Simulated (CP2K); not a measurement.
# C3H6AlB (SMILES CBC#[C][AlH2]): PM6

What is the vertical electron affinity of C3H6AlB at PM6? 

The results are computed with CP2K 2026.2.

1 further run of the same task is left out (set aside as unsound or not needed).

### 1 The molecule

C3H6AlB has 11 atoms, charge 0, and is taken as a singlet. SMILES: `CBC#[C][AlH2]`. Geometry: a GFN2-xTB relaxation, a rough one for these elements and not checked as a minimum.

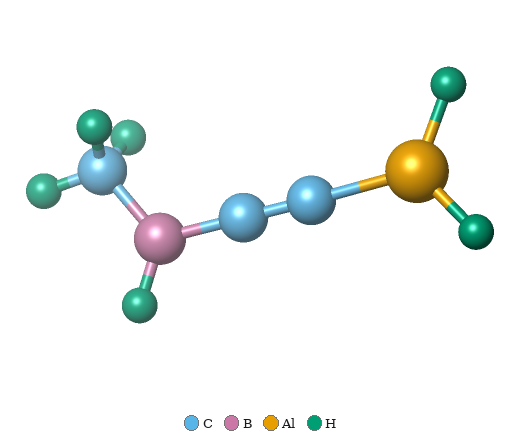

The structure, seen from a chosen angle (carbon blue, boron pink, aluminium amber, hydrogen teal).

### 2 Energy and gradient at PM6

molecule.inp

```
&GLOBAL
  PROJECT molecule
  RUN_TYPE ENERGY_FORCE
  PRINT_LEVEL MEDIUM
&END GLOBAL

&FORCE_EVAL
  METHOD QUICKSTEP
  &DFT
    CHARGE 0
    MULTIPLICITY 1
    &QS
      METHOD PM6
      EPS_DEFAULT 1.0E-10
      &SE
        &COULOMB
          CUTOFF [angstrom] 50
          RC_RANGE [angstrom] 0
        &END COULOMB
        &EXCHANGE
          CUTOFF [angstrom] 50
          RC_RANGE [angstrom] 0
        &END EXCHANGE
      &END SE
    &END QS
    &POISSON
      PERIODIC NONE
      POISSON_SOLVER ANALYTIC
    &END POISSON
    &SCF
      SCF_GUESS ATOMIC
      EPS_SCF 1.0E-06
      MAX_SCF 30
      &OT ON
        MINIMIZER DIIS
        PRECONDITIONER FULL_SINGLE_INVERSE
      &END OT
      &OUTER_SCF
        EPS_SCF 1.0E-06
        MAX_SCF 8
      &END OUTER_SCF
    &END SCF
    &PRINT
      &MOMENTS
        PERIODIC F
        REFERENCE COM
        MAX_MOMENT 1
      &END MOMENTS
      &MO_CUBES
        NLUMO 1
        NHOMO -1
        WRITE_CUBE F
      &END MO_CUBES
      &HIRSHFELD OFF
      &END HIRSHFELD
    &END PRINT
  &END DFT
  &SUBSYS
    &CELL
      ABC [angstrom] 13.1 10.7 14.9
      PERIODIC NONE
    &END CELL
    &COORD
      SCALED T
      C    0.36569122   0.46917804   0.66072450
      B    0.47255000   0.53207523   0.64351242
      C    0.51335840   0.53743972   0.54914329
      C    0.54636603   0.54263411   0.47207416
      Al   0.59467137   0.55549579   0.34925268
      H    0.34289656   0.46727617   0.73082047
      H    0.36473779   0.37353598   0.63558960
      H    0.30644618   0.51804065   0.62318020
      H    0.52093321   0.57586028   0.70178826
      H    0.69355382   0.62646402   0.32298221
      H    0.53579275   0.49724065   0.26917953
    &END COORD
  &END SUBSYS
  &PRINT
    &FORCES ON
    &END FORCES
  &END PRINT
&END FORCE_EVAL
```

Started as:

```
$ OMP_NUM_THREADS=1 cp2k.psmp -i molecule.inp > molecule.out 2>&1
```

Log:

```text
CP2K| version string:                                       CP2K version 2026.2
 CP2K| Input file name                                              molecule.inp

 GLOBAL| Basis set file name                                           BASIS_SET
 GLOBAL| Potential file name                                           POTENTIAL
 GLOBAL| Coordinate file name                                      __STD_INPUT__
 GLOBAL| Method name                                                        CP2K
 GLOBAL| Project name                                                   molecule
 GLOBAL| Run type                                                   ENERGY_FORCE
 GLOBAL| FFT library                                                       FFTW3
 GLOBAL| Diagonalization library                                       ScaLAPACK
 GLOBAL| Global print level                                               MEDIUM
 GLOBAL| Total number of message passing processes                             1
 GLOBAL| Number of threads for this process                                    1
 GLOBAL| CPU model name                                                  UNKNOWN

 CELL| Volume [angstrom^3]:                                          2088.533000
 CELL| Vector a [angstrom]:      13.100     0.000     0.000   |a| =    13.100000
 CELL| Vector b [angstrom]:       0.000    10.700     0.000   |b| =    10.700000
 CELL| Vector c [angstrom]:       0.000     0.000    14.900   |c| =    14.900000
 CELL| Angle (b,c), alpha [degree]:                                    90.000000
 CELL| Angle (a,c), beta  [degree]:                                    90.000000
 CELL| Angle (a,b), gamma [degree]:                                    90.000000
 CELL| Numerically orthorhombic:                                             YES
 CELL| Periodicity                                                          NONE

 GENERATE|  Preliminary Number of Bonds generated:                             0
 GENERATE|  Achieved consistency in connectivity generation.

                                   2008 - 2015

 SEMIEMPIRICAL|                             Coulomb Integral cutoff/taper values
 SEMIEMPIRICAL| Cutoff [a.u.]                                             94.486
 SEMIEMPIRICAL| Taper  [a.u.]                                             94.486
 SEMIEMPIRICAL| Range  [a.u.]                                              0.000

 SEMIEMPIRICAL|                            Exchange Integral cutoff/taper values
 SEMIEMPIRICAL| Cutoff [a.u.]                                             94.486
 SEMIEMPIRICAL| Taper  [a.u.]                                             94.486
 SEMIEMPIRICAL| Range  [a.u.]                                              0.000

 ATOMIC KIND INFORMATION

  1. Atomic kind: C                                     Number of atoms:       3

     Orbital Basis Set                                             Carbon_STO-6G

       Number of orbital shell sets:                                           2
       Number of orbital shells:                                               2
       Number of primitive Cartesian functions:                               12
       Number of Cartesian basis functions:                                    4
       Number of spherical basis functions:                                    4
       Norm type:                                                              2

     AE Potential information for                                         Carbon
       Gaussian exponent of the core charge distribution:               3.373250
       Electronic configuration (s p d ...):                       2   2   0   0

  2. Atomic kind: B                                     Number of atoms:       1

     Orbital Basis Set                                              Boron_STO-6G

       Number of orbital shell sets:                                           2
       Number of orbital shells:                                               2
       Number of primitive Cartesian functions:                               12
       Number of Cartesian basis functions:                                    4
       Number of spherical basis functions:                                    4
       Norm type:                                                              2

     AE Potential information for                                          Boron
       Gaussian exponent of the core charge distribution:               2.974420
       Electronic configuration (s p d ...):                       2   1   0   0

  3. Atomic kind: Al                                    Number of atoms:       1

     Orbital Basis Set                                          Aluminium_STO-6G

       Number of orbital shell sets:                                           3
       Number of orbital shells:                                               3
       Number of primitive Cartesian functions:                               18
       Number of Cartesian basis functions:                                   10
       Number of spherical basis functions:                                    9
       Norm type:                                                              2

     AE Potential information for                                      Aluminium
       Gaussian exponent of the core charge distribution:               1.436369
       Electronic configuration (s p d ...):                       2   1   0   0

  4. Atomic kind: H                                     Number of atoms:       6

     Orbital Basis Set                                           Hydrogen_STO-6G

       Number of orbital shell sets:                                           1
       Number of orbital shells:                                               1
       Number of primitive Cartesian functions:                                6
       Number of Cartesian basis functions:                                    1
       Number of spherical basis functions:                                    1
       Norm type:                                                              2

     AE Potential information for                                       Hydrogen
       Gaussian exponent of the core charge distribution:              12.500000
       Electronic configuration (s p d ...):                       1   0   0   0

 MOLECULE KIND INFORMATION

 All atoms are their own molecule, skipping detailed information

 TOTAL NUMBERS AND MAXIMUM NUMBERS

  Total number of            - Atomic kinds:                                   4
                             - Atoms:                                         11
                             - Shell sets:                                    17
                             - Shells:                                        17
                             - Primitive Cartesian functions:                102
                             - Cartesian basis functions:                     32
                             - Spherical basis functions:                     31

  Maximum angular momentum of the orbital basis functions:                     2

 MODULE QUICKSTEP: ATOMIC COORDINATES IN ANGSTROM

   Atom Kind Element         X             Y             Z       Z(eff)     Mass
      1    1 C     6      4.790555      5.020205      9.844795   4.0000  12.0107
      2    2 B     5      6.190405      5.693205      9.588335   3.0000  10.8110
      3    1 C     6      6.724995      5.750605      8.182235   4.0000  12.0107
[... 7 lines of this table left out ...]
     11    4 H     1      7.018885      5.320475      4.010775   1.0000   1.0079

 SCF PARAMETERS         Density guess:                                    ATOMIC
                        --------------------------------------------------------
                        max_scf:                                              30
                        max_scf_history:                                       0
                        max_diis:                                              4
                        --------------------------------------------------------
                        eps_scf:                                        1.00E-06
                        eps_scf_history:                                0.00E+00
                        eps_diis:                                       0.00E+00
                        eps_eigval:                                     1.00E-05
                        --------------------------------------------------------
                        level_shift [a.u.]:                             0.000000
                        --------------------------------------------------------
                        Outer loop SCF in use
                        No variables optimised in outer loop
                        eps_scf                                         1.00E-06
                        max_scf                                                8
                        No outer loop optimization
                        step_size                                       5.00E-01

 PW_GRID| Information for grid number                                          1
 PW_GRID| Cutoff [a.u.]                                                      1.0
 PW_GRID| spherical cutoff:                                                   NO
 PW_GRID|   Bounds   1             -6       5                Points:          12
 PW_GRID|   Bounds   2             -4       4                Points:           9
 PW_GRID|   Bounds   3             -7       7                Points:          15
 PW_GRID| Volume element (a.u.^3)   8.700         Volume (a.u.^3)     14094.1195
 PW_GRID| Grid span                                                    FULLSPACE

 POISSON| Solver                                                        ANALYTIC
 POISSON| Periodicity                                                       NONE

 Extrapolation method: initial_guess

 Number of electrons:                                                         24
 Number of occupied orbitals:                                                 12
 Number of molecular orbitals:                                                12

 Number of orbital functions:                                                 31
 Number of independent orbital functions:                                     31

 SCF WAVEFUNCTION OPTIMIZATION

  ----------------------------------- OT ---------------------------------------
  Minimizer      : DIIS                : direct inversion
                                         in the iterative subspace
                                         using   7 DIIS vectors
                                         safer DIIS on
  Preconditioner : FULL_SINGLE_INVERSE : inversion of
                                         H + eS - 2*(Sc)(c^T*H*c+const)(Sc)^T
  Precond_solver : DEFAULT
  stepsize       :    0.08000000                  energy_gap     :    0.08000000
  eps_taylor     :   0.10000E-15                  max_taylor     :             4
  ----------------------------------- OT ---------------------------------------

  Step     Update method      Time    Convergence         Total energy    Change
  ------------------------------------------------------------------------------
     1 OT DIIS     0.80E-01    0.0     0.25684704       -14.3996066225 -1.44E+01
     2 OT DIIS     0.80E-01    0.0     0.20277670       -15.6920892931 -1.29E+00
     3 OT DIIS     0.80E-01    0.0     0.18007563       -16.4309656761 -7.39E-01
[... 26 lines of this table left out ...]
    30 OT DIIS     0.80E-01    0.0     0.00062741       -20.2569764019 -8.56E-05

  Leaving inner SCF loop after reaching    30 steps.

  Core-core repulsion energy [eV]:                           1289.85165112327923
  Core Hamiltonian energy [eV]:                              -864.81078060163259
  Two-electron integral energy [eV]:                        -1952.52246233638903
  Electronic energy [eV]:                                   -1841.07201176982699

  Total energy [eV]:                                         -551.22036064654787

  Atomic reference energy [eV]:                               555.80432969138985
  Heat of formation [kcal/mol]:                               105.70884579381500

  outer SCF iter =    1 RMS gradient =   0.63E-03 energy =        -20.2569764019

  ----------------------------------- OT ---------------------------------------
  Minimizer      : DIIS                : direct inversion
                                         in the iterative subspace
                                         using   7 DIIS vectors
                                         safer DIIS on
  Preconditioner : FULL_SINGLE_INVERSE : inversion of
                                         H + eS - 2*(Sc)(c^T*H*c+const)(Sc)^T
  Precond_solver : DEFAULT
  stepsize       :    0.08000000                  energy_gap     :    0.08000000
  eps_taylor     :   0.10000E-15                  max_taylor     :             4
  ----------------------------------- OT ---------------------------------------

  Step     Update method      Time    Convergence         Total energy    Change
  ------------------------------------------------------------------------------
     1 OT DIIS     0.80E-01    0.0     0.00185997       -20.2570623761 -8.60E-05
     2 OT DIIS     0.80E-01    0.0     0.00148179       -20.2571546753 -9.23E-05
     3 OT DIIS     0.80E-01    0.0     0.00050023       -20.2573183539 -1.64E-04
[... 8 lines of this table left out ...]
    12 OT DIIS     0.80E-01    0.0     0.00000060       -20.2573429712 -1.07E-10

  *** SCF run converged in    12 steps ***

  Core-core repulsion energy [eV]:                           1289.85165112327923
  Core Hamiltonian energy [eV]:                              -864.86232234066949
  Two-electron integral energy [eV]:                        -1952.43932857140067
  Electronic energy [eV]:                                   -1841.08198662636983

  Total energy [eV]:                                         -551.23033550309060

  Atomic reference energy [eV]:                               555.80432969138985
  Heat of formation [kcal/mol]:                               105.47882011917085

  outer SCF iter =    2 RMS gradient =   0.60E-06 energy =        -20.2573429712
  outer SCF loop converged in   2 iterations or   42 steps

 POPULATION ANALYSIS

  # Atom   Element   Kind        Atomic population                    Net charge
       1      C         1                 4.613516                     -0.613516
       3      C         1                 4.189781                     -0.189781
       4      C         1                 4.276027                     -0.276027
[... 7 lines of this table left out ...]
      11      H         4                 1.076901                     -0.076901
 # Total charge                          24.000000                     -0.000000

 SE_DIPOLE| Dipole type                                             non-periodic
 SE_DIPOLE| Moment [a.u.]           0.09277653       0.05913458       0.23985416
 SE_DIPOLE| Moment [Debye]          0.23581439       0.15030509       0.60964840
 SE_DIPOLE| Derivative [a.u.]       0.00000000       0.00000000       0.00000000

 *** WARNING in qs_scf_post_se.F:140 :: Printing of MO cube files not ***
 *** implemented for Semi-Empirical method.                           ***

 ENERGY| Total FORCE_EVAL ( QS ) energy [hartree]            -20.257342971217884

 FORCES| Atomic forces [hartree/bohr]
 FORCES|   Atom     x               y               z               |f|
 FORCES|      1  1.23421374E-03  5.22197207E-04 -1.37592175E-03   1.92071189E-03
 FORCES|      2 -8.53443977E-03 -4.43007651E-03  3.09394942E-04   9.62070503E-03
 FORCES|      3  2.03000179E-02  1.76558136E-03 -5.83700460E-02   6.18245119E-02
[... 8 lines of this table left out ...]
 FORCES| Sum    -1.80411242E-16  4.85722573E-17  1.80411242E-16
 FORCES| Total atomic force                                       2.59722345E-16

 MEMORY| Estimated peak process memory [MiB]                                 139

 -------------------------------------------------------------------------------
 ----                             MULTIGRID INFO                            ----
 -------------------------------------------------------------------------------
 total grid count     :          2352              cutoff [a.u.]            1.00

 -------------------------------------------------------------------------------
 -                                                                             -
 -                                T I M I N G                                  -
 -                                                                             -
 -------------------------------------------------------------------------------
 SUBROUTINE                       CALLS  ASD         SELF TIME        TOTAL TIME
                                MAXIMUM       AVERAGE  MAXIMUM  AVERAGE  MAXIMUM
 CP2K                                 1  1.0    0.003    0.003    0.350    0.350
 qs_forces                            1  2.0    0.000    0.000    0.342    0.342
 qs_energies                          1  3.0    0.000    0.000    0.340    0.340
 scf_env_do_scf                       1  4.0    0.000    0.000    0.336    0.336
 scf_env_do_scf_inner_loop           42  5.0    0.002    0.002    0.324    0.324
 qs_scf_new_mos                      42  6.0    0.000    0.000    0.289    0.289
 qs_scf_loop_do_ot                   42  7.0    0.000    0.000    0.289    0.289
 ot_scf_mini                         42  8.0    0.000    0.000    0.274    0.274
 dbcsr_multiply_generic             850 11.2    0.016    0.016    0.250    0.250
 ot_mini                             42  9.0    0.000    0.000    0.186    0.186
 qs_ot_get_derivative                42 10.0    0.000    0.000    0.154    0.154
 make_m2s                          1700 12.2    0.007    0.007    0.101    0.101
 qs_ot_get_derivative_diag           29 11.0    0.000    0.000    0.087    0.087
 multiply_cannon                    850 12.2    0.043    0.043    0.073    0.073
 qs_ot_get_p                         44  8.9    0.000    0.000    0.063    0.063
 -------------------------------------------------------------------------------

 -------------------------------------------------------------------------------
```

It took 0.58 s on 1 thread of Arm Neoverse V1, shared host.

(Part 1 of 2 ends here.)
